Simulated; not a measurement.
# WC2: one candidate structure, part 2 of 3

Aim: relax WC2 from this start, cadmium chloride type (R-3m, No. 166), and see where it ends.

DFT PBE, scalar-relativistic, plane waves, PAW. Earlier steps stand in the parts before.

**4. Relaxing cell and atoms**

File input.yaml:

```yaml
crystal:
  lattice:
    - [1.5653497, 0.9037550707, 4.7141911045]
    - [-1.5653497, 0.9037550707, 4.7141911045]
    - [0.0, -1.8075101414, 4.7141911045]
  atoms:
    - { symbol: W, position: [0.0, 0.0, 0.0] }
    - { symbol: C, position: [0.741300547, 0.741300547, 0.741300547] }
    - { symbol: C, position: [0.258699453, 0.258699453, 0.258699453] }
basis:
  ecutwfc: 420
kpoints:
  mp_grid: { grid: [18, 18, 18] }
hamiltonian:
  xc: pbe
scf:
  occupations: { method: gaussian, width: 0.1 }
output:
  forces: true
  stress: true
  eigenvalues: true
relax:
  adjacent_minimum: "off"
  f_tol: 0.01
  max_steps: 80
  cell: { stress_tol: 0.05 }
```

Run with:

```console
$ dft run input.yaml --threads 1 --pin off --max-ram 2560MiB --backend cpu --events-out ev --progress --plain --runs-dir out
```

Output:

```text
Warning: RAYON_NUM_THREADS=1 ignored (pool sized by the plan → 1); use --threads N
basis.fft_grid_basis auto: the FFT boxes are laid along the combinations [[1, 0, -1], [0, 1, -1], [0, 0, 1]] of the cell's own vectors, 3.131, 3.131 and 5.049 Å long. The dense box has 24×24×36 points. Along the cell's own vectors, as sized, it would have 36×36×36, 2.25 times as many. Of the 12 symmetry operations that the crystal satisfies within crystal.symmetry.tolerance (time reversal apart; of a slab, those that keep its plane) the dense box along the cell's own vectors carries 12, and the one as laid loses 8 of those. basis.fft_grid_basis: typed keeps the cell's own vectors: state it where this run's energies or levels are differenced outside the engine with another run's, or held beside a run that keeps those vectors.
Engine: dft, x86_64-unknown-linux-gnu
Pseudopotentials: kind: paw
Pseudopotential: W, paw, valence charge 14, recommended cutoff 420 eV (normal), W.paw
Pseudopotential: C, paw, valence charge 4, recommended cutoff 420 eV (normal), C.paw
Functional definition: PBE
  parameter kappa = 0.804
  parameter beta = 0.06672455060314922
  exchange = pbe_x(kappa = kappa, mu = beta*pi^2/3)
  correlation = pbe_c(beta = beta)
Crystal: 3 atoms, lattice volume = 40.015 Å³
Basis set: ecut = 420 eV, 789 PW (Γ), FFT grids on a1−a3, a2−a3, a3, exchange–correlation on 48×48×72 points (8 copies of the dense FFT grid, shifted against one another)
Bands: 15, of which v1, the nominal top of the filled ones, is band 11 counted from 1 (10 counted from 0)
Symmetry: 12 space group operations
Space group: R-3m (ITA 166), of the structure as read, at distance tolerance 3.4e-5 Å
k-points: 580 of 5832
Non-local potential: W, projectors of the file, l = 0: 3, l = 1: 2, l = 2: 2, l = 3: 1
Non-local potential: C, projectors of the file, l = 0: 2, l = 1: 2, l = 2: 1
PAW form: soft (Blöchl's): semilocal exchange-correlation on the pseudo side does not see the compensation charge
PAW one-centre angular grid: W, 590 points (default); XC on 64 Gauss nodes
PAW one-centre angular grid: C, 110 points (default); XC on 64 Gauss nodes
Initial density: superposition of atomic densities (neutral atoms: chi_scale 0, normalization atom), corrected by the library's trained network
Initial wavefunctions: pseudopotential atomic-orbital guess
Functional: x = pbe(κ = 0.804, μ = 0.2195149727645171), c = pbe(β = 0.06672455060314922)
SCF iter   1: F=—  HF=-10881.652871 eV  |F-HF|=—  |Δ(HF+E_count)|=         —  Δρ=1.12e-2  dr2=4.04e-2  ethr=1.77e-3  ⟨swp⟩=5.8  Hψ=48366  notcnv=0
preconditioner: auto → LDOS  [metal: Δε(μ)=0.004 eV  Ē_g=7.499 eV  σ=0.100 eV  W_gap=0.02  n_scr=8 (ndim 8)  ℏωp=22.0 eV  f_vac=0.030  D(μ)=1.23/eV (n_scr^D=2)  β→1.0]
SCF iter   2: F=—  HF=-10881.649561 eV  |F-HF|=—  |Δ(HF+E_count)|=   3.31e-3  Δρ=5.07e-3  dr2=1.22e-2  ethr=1.83e-4  ⟨swp⟩=2.2  Hψ=18884  notcnv=0  defer=4
SCF iter   3: F=—  HF=-10881.646982 eV  |F-HF|=—  |Δ(HF+E_count)|=   2.58e-3  Δρ=7.18e-4  dr2=2.82e-4  ethr=5.56e-5  ⟨swp⟩=2.0  Hψ=12327  notcnv=0  defer=4
SCF iter   4: F=—  HF=-10881.647001 eV  |F-HF|=—  |Δ(HF+E_count)|=   1.85e-5  Δρ=1.29e-4  dr2=6.19e-6  ethr=1.28e-6  ⟨swp⟩=2.1  Hψ=11938  notcnv=0  defer=4
SCF iter   5: F=—  HF=-10881.646996 eV  |F-HF|=—  |Δ(HF+E_count)|=   4.83e-6  Δρ=3.48e-5  dr2=5.61e-7  ethr=2.81e-8  ⟨swp⟩=2.1  Hψ=13071  notcnv=0  defer=4
SCF iter   6: F=-10881.646996 eV  HF=-10881.646996 eV  |F-HF|=4.48e-9  |Δ(HF+E_count)|=   2.93e-7  Δρ=9.80e-6  dr2=3.58e-8  ethr=4.55e-10  ⟨swp⟩=6.6  Hψ=42127  notcnv=0
SCF 1 converged in 6 iterations: F = -10881.646996 eV  dr2 = 3.58e-8
relax step   1: F+E_penalty+E_count = -10881.64699613 eV  Δ(F+E_penalty+E_count) = +0.000e0 eV  max|allowed force component| = 2.726e-2 eV/Å  Δτ_max = 0.0000 Å  P = +0.168 GPa  Ω = 40.015 Å³  (6 SCF iters, dr2 threshold 1.00e-7 eV, accepted)
Crystal: 3 atoms, lattice volume = 40.465 Å³
Initial density: handed on by an earlier stage of this run
Initial wavefunctions: those handed on with the density
iter 1 solved again at ethr=1.44e-5 eV; its pass at ethr=3.10e-3 eV (dr2=3.18e-3 eV) is discarded
SCF iter   1: F=—  HF=-10881.647762 eV  |F-HF|=—  |Δ(HF+E_count)|=         —  Δρ=2.62e-3  dr2=3.07e-3  ethr=1.44e-5  ⟨swp⟩=2.1  Hψ=65757  notcnv=0
preconditioner: auto → LDOS  [metal: Δε(μ)=0.002 eV  Ē_g=7.497 eV  σ=0.100 eV  W_gap=0.01  n_scr=8 (ndim 8)  ℏωp=21.8 eV  f_vac=0.029  D(μ)=1.27/eV (n_scr^D=8)  β→1.0]
SCF iter   2: F=—  HF=-10881.647617 eV  |F-HF|=—  |Δ(HF+E_count)|=   1.45e-4  Δρ=1.48e-3  dr2=1.57e-3  ethr=1.40e-5  ⟨swp⟩=2.0  Hψ=11755  notcnv=0
SCF iter   3: F=—  HF=-10881.647335 eV  |F-HF|=—  |Δ(HF+E_count)|=   2.82e-4  Δρ=2.28e-4  dr2=1.81e-5  ethr=7.15e-6  ⟨swp⟩=2.0  Hψ=11163  notcnv=0
SCF iter   4: F=—  HF=-10881.647327 eV  |F-HF|=—  |Δ(HF+E_count)|=   8.35e-6  Δρ=2.78e-5  dr2=3.02e-7  ethr=8.21e-8  ⟨swp⟩=2.0  Hψ=12522  notcnv=0
SCF iter   5: F=-10881.647327 eV  HF=-10881.647327 eV  |F-HF|=1.66e-8  |Δ(HF+E_count)|=   1.10e-7  Δρ=8.35e-6  dr2=3.33e-8  ethr=3.86e-10  ⟨swp⟩=6.4  Hψ=42826  notcnv=0
SCF 2 converged in 5 iterations: F = -10881.647327 eV  dr2 = 3.33e-8
relax step   2: F+E_penalty+E_count = -10881.64732676 eV  Δ(F+E_penalty+E_count) = -3.306e-4 eV  max|allowed force component| = 2.589e-2 eV/Å  Δτ_max = 0.0135 Å  P = -0.001 GPa  Ω = 40.465 Å³  energy of the carried Pulay correction = -8.024e-4 eV  (5 SCF iters, dr2 threshold 8.48e-8 eV, accepted)
Crystal: 3 atoms, lattice volume = 42.738 Å³
Basis set: ecut = 420 eV, 833 PW (Γ), FFT grids on a1−a3, a2−a3, a3, exchange–correlation on 48×48×72 points (8 copies of the dense FFT grid, shifted against one another)
iter 1 solved again at ethr=3.97e-4 eV; its pass at ethr=3.10e-3 eV (dr2=8.73e-2 eV) is discarded
SCF iter   1: F=—  HF=-10881.658100 eV  |F-HF|=—  |Δ(HF+E_count)|=         —  Δρ=1.39e-2  dr2=9.27e-2  ethr=3.97e-4  ⟨swp⟩=1.0  Hψ=69432  notcnv=0
preconditioner: auto → LDOS  [metal: Δε(μ)=0.012 eV  Ē_g=7.483 eV  σ=0.100 eV  W_gap=0.07  n_scr=8 (ndim 8)  ℏωp=21.3 eV  f_vac=0.061  D(μ)=0.84/eV (n_scr^D=2)  β→1.0]
SCF iter   2: F=—  HF=-10881.669967 eV  |F-HF|=—  |Δ(HF+E_count)|=   1.19e-2  Δρ=1.30e-2  dr2=1.42e-1  ethr=3.97e-4  ⟨swp⟩=2.0  Hψ=14910  notcnv=0
SCF iter   3: F=—  HF=-10881.644281 eV  |F-HF|=—  |Δ(HF+E_count)|=   2.57e-2  Δρ=1.42e-3  dr2=5.53e-4  ethr=3.97e-4  ⟨swp⟩=2.0  Hψ=13711  notcnv=0  defer=9
SCF iter   4: F=—  HF=-10881.644454 eV  |F-HF|=—  |Δ(HF+E_count)|=   1.74e-4  Δρ=3.50e-4  dr2=5.43e-5  ethr=2.51e-6  ⟨swp⟩=2.0  Hψ=13635  notcnv=0  defer=9
SCF iter   5: F=—  HF=-10881.644437 eV  |F-HF|=—  |Δ(HF+E_count)|=   1.71e-5  Δρ=6.35e-5  dr2=9.09e-7  ethr=2.47e-7  ⟨swp⟩=2.0  Hψ=12396  notcnv=0  defer=9
SCF iter   6: F=—  HF=-10881.644438 eV  |F-HF|=—  |Δ(HF+E_count)|=   1.27e-6  Δρ=2.00e-5  dr2=1.91e-7  ethr=3.87e-10  ⟨swp⟩=8.0  Hψ=47641  notcnv=0
SCF iter   7: F=-10881.644438 eV  HF=-10881.644438 eV  |F-HF|=5.60e-9  |Δ(HF+E_count)|=   4.74e-8  Δρ=4.78e-6  dr2=1.08e-8  ethr=3.87e-10  ⟨swp⟩=5.0  Hψ=30332  notcnv=0
SCF 3 converged in 7 iterations: F = -10881.644438 eV  dr2 = 1.08e-8
relax step   3: F+E_penalty+E_count = -10881.64443823 eV  Δ(F+E_penalty+E_count) = +2.889e-3 eV  max|allowed force component| = 1.033e-1 eV/Å  Δτ_max = 0.0687 Å  P = +0.610 GPa  Ω = 42.738 Å³  energy of the carried Pulay correction = -4.718e-3 eV  (7 SCF iters, dr2 threshold 8.52e-8 eV, accepted)
[... from here on, the SCF cycles and remarks between the steps are left out ...]
relax step   4: F+E_penalty+E_count = -10881.64652264 eV  Δ(F+E_penalty+E_count) = -2.084e-3 eV  max|allowed force component| = 5.731e-2 eV/Å  Δτ_max = 0.0285 Å  P = -0.446 GPa  Ω = 42.004 Å³  energy of the carried Pulay correction = -3.477e-3 eV  (5 SCF iters, dr2 threshold 3.00e-7 eV, accepted)
relax step   5: F+E_penalty+E_count = -10881.64668907 eV  Δ(F+E_penalty+E_count) = -1.664e-4 eV  max|allowed force component| = 3.117e-3 eV/Å  Δτ_max = 0.0042 Å  P = -0.019 GPa  Ω = 42.035 Å³  energy of the carried Pulay correction = -3.529e-3 eV  (4 SCF iters, dr2 threshold 3.00e-7 eV, accepted)
relax step   6: F+E_penalty+E_count = -10881.65095279 eV  Δ(F+E_penalty+E_count) = -4.264e-3 eV  max|allowed force component| = 3.168e-3 eV/Å  Δτ_max = 0.0000 Å  P = +0.101 GPa  Ω = 42.035 Å³  stress off target by 1.47e-1 GPa  SCF on the basis re-selected at this cell (its energy is not comparable with the rows above)  (6 SCF iters)
relax step   7: F+E_penalty+E_count = -10881.65050408 eV  Δ(F+E_penalty+E_count) = +4.487e-4 eV  max|allowed force component| = 4.768e-3 eV/Å  Δτ_max = 0.0143 Å  P = +0.087 GPa  Ω = 42.580 Å³  energy of the carried Pulay correction = -8.494e-4 eV  (5 SCF iters, dr2 threshold 5.38e-8 eV, accepted)
relax step   8: F+E_penalty+E_count = -10881.64995114 eV  Δ(F+E_penalty+E_count) = +5.529e-4 eV  max|allowed force component| = 4.208e-3 eV/Å  Δτ_max = 0.0100 Å  P = +0.030 GPa  Ω = 42.986 Å³  energy of the carried Pulay correction = -1.505e-3 eV  (5 SCF iters, dr2 threshold 3.39e-8 eV, accepted)
relax step   9: F+E_penalty+E_count = -10881.65160246 eV  Δ(F+E_penalty+E_count) = -1.651e-3 eV  max|allowed force component| = 4.088e-3 eV/Å  Δτ_max = 0.0000 Å  P = +0.052 GPa  Ω = 42.986 Å³  stress off target by 1.04e-1 GPa  SCF on the basis re-selected at this cell (its energy is not comparable with the rows above)  (6 SCF iters)
relax step  10: F+E_penalty+E_count = -10881.65111447 eV  Δ(F+E_penalty+E_count) = +4.880e-4 eV  max|allowed force component| = 3.414e-3 eV/Å  Δτ_max = 0.0093 Å  P = +0.047 GPa  Ω = 43.374 Å³  energy of the carried Pulay correction = -5.873e-4 eV  (5 SCF iters, dr2 threshold 2.68e-8 eV, accepted)
relax step  11: F+E_penalty+E_count = -10881.65086135 eV  Δ(F+E_penalty+E_count) = +2.531e-4 eV  max|allowed force component| = 5.400e-4 eV/Å  Δτ_max = 0.0038 Å  P = -0.006 GPa  Ω = 43.539 Å³  energy of the carried Pulay correction = -8.512e-4 eV  (7 SCF iters, accepted)
Basis set: ecut = 420 eV, 833 PW (Γ), FFT grids on a1−a3, a2−a3, a3, exchange–correlation on 48×48×80 points (8 copies of the dense FFT grid, shifted against one another)
iter 1 solved again at ethr=9.14e-8 eV; its pass at ethr=3.10e-3 eV (dr2=2.01e-5 eV) is discarded
SCF iter   1: F=—  HF=-10881.651712 eV  |F-HF|=—  |Δ(HF+E_count)|=         —  Δρ=9.05e-5  dr2=3.01e-7  ethr=9.14e-8  ⟨swp⟩=3.4  Hψ=72862  notcnv=0
preconditioner: auto → LDOS  [metal: Δε(μ)=0.005 eV  Ē_g=7.463 eV  σ=0.100 eV  W_gap=0.03  n_scr=8 (ndim 8)  ℏωp=21.1 eV  f_vac=0.066  D(μ)=1.13/eV (n_scr^D=2)  β→1.0]
SCF iter   2: F=—  HF=-10881.651760 eV  |F-HF|=—  |Δ(HF+E_count)|=   4.82e-5  Δρ=1.11e-5  dr2=6.97e-8  ethr=1.37e-9  ⟨swp⟩=2.6  Hψ=15379  notcnv=0
SCF iter   3: F=—  HF=-10881.651760 eV  |F-HF|=—  |Δ(HF+E_count)|=   1.53e-8  Δρ=4.66e-6  dr2=1.64e-8  ethr=3.17e-10  ⟨swp⟩=2.0  Hψ=12636  notcnv=0
SCF iter   4: F=—  HF=-10881.651760 eV  |F-HF|=—  |Δ(HF+E_count)|=   5.69e-9  Δρ=1.32e-6  dr2=1.19e-9  ethr=7.47e-11  ⟨swp⟩=2.0  Hψ=9524  notcnv=0
SCF iter   5: F=—  HF=-10881.651760 eV  |F-HF|=—  |Δ(HF+E_count)|=  3.46e-11  Δρ=2.15e-7  dr2=3.53e-11  ethr=5.43e-12  ⟨swp⟩=2.7  Hψ=13013  notcnv=0
SCF iter   6: F=-10881.651760 eV  HF=-10881.651760 eV  |F-HF|=0.00e0  |Δ(HF+E_count)|=  1.82e-12  Δρ=3.49e-8  dr2=5.53e-13  ethr=1.00e-12  ⟨swp⟩=6.7  Hψ=39618  notcnv=0
SCF 12 converged in 6 iterations: F = -10881.651760 eV  dr2 = 5.53e-13
relax step  12: F+E_penalty+E_count = -10881.65175971 eV  Δ(F+E_penalty+E_count) = -8.984e-4 eV  max|allowed force component| = 5.169e-4 eV/Å  Δτ_max = 0.0000 Å  P = -0.001 GPa  Ω = 43.539 Å³  stress off target by 3.26e-2 GPa  SCF on the basis re-selected at this cell (its energy is not comparable with the rows above)  (6 SCF iters)
basis re-selected at this cell: Δ(F+E_penalty+E_count) = -8.984e-4 eV, ΔP = +0.005 GPa vs the last step (what re-selecting the basis moved, of the pressure what is left beyond the Pulay correction that the steps carried, after the strain that the cell walked since its last selection, with what the two solves' SCF thresholds leave and, on support functions, any second-order correction that the steps lacked; it is no measure of the basis error at this ecutwfc). The dense FFT grid was sized anew with the basis: this SCF ran on 24×24×40 points, the steps before it on 24×24×36, so part of this shift can come from that change (see relax.cell in the input reference). This SCF's stress stands 3.26e-2 GPa from its target on what of the cell is left free (relax.cell.stress_tol is 5.00e-2 GPa) and its largest allowed force component is 5.17e-4 eV/Å (relax.f_tol is 1.00e-2 eV/Å): within both
SCF converged after 6 iterations
Free energy (F): -10881.651760 eV
Harris-Foulkes:  -10881.651760 eV  (|F-HF|=0.00e0)
Internal energy: -10881.646103 eV  (E = F + TS)
E sigma→0 (E₀):  -10881.648932 eV
Entropy (-TS):   -0.005656 eV (-1.885 meV/atom)
Fermi energy:    9.209712 eV
--- Per-component energies (eV) ---
  E_band       = -245.524533
  E_kinetic    = 615.706959
  E_local      = -1757.845597  (includes V_loc(G=0)·N_el)
  E_nonlocal   = 55.087087
  E_hartree    = 664.780080
  E_xc         = -359.300072
  E_vxc        = -352.671162  (∫ρ·V_xc dr)
  E_paw        = -8758.650075  (= ΣΔE_a)
  E_vpaw       = -135.361941  (= ΣTr[D̂ρ^β])
  E_aug_tail   = -0.000053  (compensation charges beyond the density's cutoff)
  E_ewald      = -1341.424432
  E_smearing   = -0.005656  (= −TS)
  E_closure    = 0.000000  (closes the sum)
  Σ components = -10881.651760   (vs F -10881.651760, Δ=0.00e0)
--- Forces (eV/Å), atoms counted from 1 ---
  atom   1  W      0.00000000     0.00000000    -0.00000000
  atom   2  C      0.00000000     0.00000000     0.00051694
  atom   3  C     -0.00000000    -0.00000000    -0.00051694
  max |Σ_I F_I| component: 1.85e-17 eV/Å
--- Stress (GPa, compression-positive) ---
       -0.017359       0.000000      -0.000000
        0.000000      -0.017359      -0.000000
       -0.000000      -0.000000       0.032628
  P = ⅓ Tr σ = -0.0007 GPa (-0.007 kbar)
--- Band table (eV; the first three rows and the last of 580) ---
  k-point 0: bands = ["-64.8580", "-29.0528", "-29.0395", "-29.0395", "-3.9513", "0.8995", "4.2778", "4.5070", "4.5070", "9.9128", "9.9128", "10.3857", "10.8459", "10.8459", "13.1759"]
  k-point 1: bands = ["-64.8574", "-29.0528", "-29.0508", "-29.0426", "-3.8747", "0.8101", "4.3352", "4.5472", "4.5625", "9.5229", "9.6268", "10.5090", "11.0434", "11.1521", "13.2061"]
  k-point 2: bands = ["-64.8555", "-29.0907", "-29.0513", "-29.0453", "-3.6508", "0.5727", "4.4582", "4.6962", "4.7226", "8.8453", "9.1607", "10.6510", "11.3578", "11.6702", "13.2936"]
  k-point 579: bands = ["-64.8580", "-29.0532", "-29.0395", "-29.0395", "-3.8265", "0.3360", "4.5212", "4.5212", "5.4898", "8.8085", "9.9277", "9.9277", "10.7686", "10.7686", "13.7146"]
--- Relaxed structure (9 steps of the walk, 9 accepted, 3 SCFs on fresh bases) ---
  F+E_penalty+E_count = -10881.65175971 eV   max|allowed force component| = 5.169e-4 eV/Å   (the final SCF, on the basis selected at the relaxed cell)
  cell:  # Å, volume = 43.5392 Å³
    - [1.5742202609861105, 0.9088764914440943, 5.07176560819554]
    - [-1.5742202609861105, 0.9088764914440943, 5.07176560819554]
    - [4.531840883652671e-34, -1.817752982888188, 5.07176560819554]
  atoms:
    - { symbol: W, position: [8.177311806571423e-20, 8.177311806571676e-20, 8.177311806571521e-20] }
    - { symbol: C, position: [0.7345571216274746, 0.7345571216274746, 0.7345571216274746] }
    - { symbol: C, position: [0.2654428783725255, 0.2654428783725255, 0.2654428783725255] }
```

It took 9.1 min on 1 thread of an x86-64 CPU, shared host; peak memory 0.65 GiB.

Step by step:

```csv
step,E - E(step 1) (eV/cell),largest force component (eV/Å),pressure (GPa),volume (Å³)
1,0.0000,0.0273,0.17,40.01
2,-0.0003,0.0259,0.00,40.47
3,0.0026,0.1033,0.61,42.74
4,0.0005,0.0573,-0.45,42.00
5,0.0003,0.0031,-0.02,42.03
6,-0.0040,0.0032,0.10,42.03
7,-0.0035,0.0048,0.09,42.58
8,-0.0030,0.0042,0.03,42.99
9,-0.0046,0.0041,0.05,42.99
10,-0.0041,0.0034,0.05,43.37
11,-0.0039,0.0005,-0.01,43.54
12,-0.0048,0.0005,0.00,43.54
```

Step 1 is the start. Steps 6, 9, 12 each repeat the geometry before them on a plane-wave basis chosen anew, so the energy can jump there without any move. The walk judges its steps with a correction for the finite basis (Pulay term) that this column leaves out, so accepted steps can climb here and lower ones be refused.

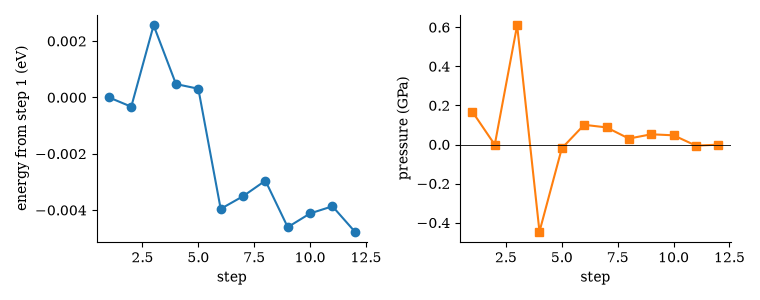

Energy and pressure along the relaxation.

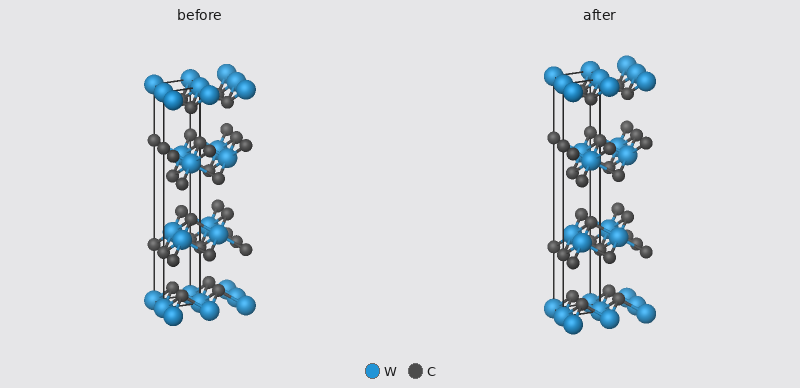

The structure before (left) and after (right) the relaxation, drawn at the same scale.

Lengths and angles in the start's conventional setting:

|  | before | after | change |
| --- | --- | --- | --- |
| a (Å) | 3.131 | 3.148 | +0.6 % |
| b (Å) | 3.131 | 3.148 | +0.6 % |
| c (Å) | 14.143 | 15.215 | +7.6 % |
| volume (Å³/atom) | 13.34 | 14.51 | +8.8 % |
| shortest distance (Å) | 2.093 | 2.091 | -0.1 % |
| space group (0.01 Å) | R-3m | R-3m | same |

The end holds layers, chains or molecules that no bond joins, and this functional has no dispersion term, so the space between them comes out too large.

The run keeps the 12 symmetry operations of the start, so it could not have lowered the symmetry.

**5. Changed: xc pbesol, preconditioner resta, ecutwfc left out**

File input.yaml:

```yaml
crystal:
  lattice:
    - [1.574220261, 0.9088764914, 5.0717656082]
    - [-1.574220261, 0.9088764914, 5.0717656082]
    - [0.0, -1.8177529829, 5.0717656082]
  atoms:
    - { symbol: W, position: [0.0, 0.0, 0.0] }
    - { symbol: C, position: [0.7345571216, 0.7345571216, 0.7345571216] }
    - { symbol: C, position: [0.2654428784, 0.2654428784, 0.2654428784] }
kpoints:
  mp_grid: { grid: [18, 18, 18] }
hamiltonian:
  xc: pbesol
scf:
  occupations: { method: gaussian, width: 0.1 }
  mixing: { preconditioner: resta }
output:
  forces: true
  eigenvalues: true
  stress: true
```

Run with:

```console
$ dft run input.yaml --threads 1 --pin off --max-ram 2560MiB --backend cpu --events-out ev --progress --plain --runs-dir out
```

Output, cut to the lines that bear on the results:

```text
Warning: RAYON_NUM_THREADS=1 ignored (pool sized by the plan → 1); use --threads N
[...]
[... 3 set-up lines as earlier in the session ...]
Functional definition: PBEsol
[...]
Crystal: 3 atoms, lattice volume = 43.539 Å³
[...]
  atom   3  C      0.00000000    -0.00000000     0.22351663
[...]
--- Stress (GPa, compression-positive) ---
       -5.513360       0.000000       0.000000
        0.000000      -5.513360      -0.000000
        0.000000      -0.000000      -3.167016
  P = ⅓ Tr σ = -4.7312 GPa (-47.312 kbar)
--- Band table (eV; the first three rows and the last of 580) ---
  k-point 0: bands = ["-64.9176", "-29.1102", "-29.1058", "-29.1058", "-4.0540", "0.8591", "4.1239", "4.3890", "4.3890", "9.7759", "9.7759", "10.2682", "10.7689", "10.7689", "13.0345"]
[...]
```

It took 36 s on 1 thread of an x86-64 CPU, shared host; peak memory 0.6 GiB.

```tsv
run	ending	energy change	pressure (GPa)	gap (eV)	force (eV/Å)	cycles	time
step 4	converged	-	0.0	0.00	0.00	-	9.1 min
variant	converged	not comparable	-4.7	0.00	0.22	7	36 s
```

After a change of functional the difference of the totals has no physical meaning; the pressure goes from 0.0 to -4.7 GPa and the largest force goes from 0.00 to 0.22 eV/Å. At this fixed cell a lower pressure means that this functional prefers a smaller volume than the reference.

[end of part 2 of 3]
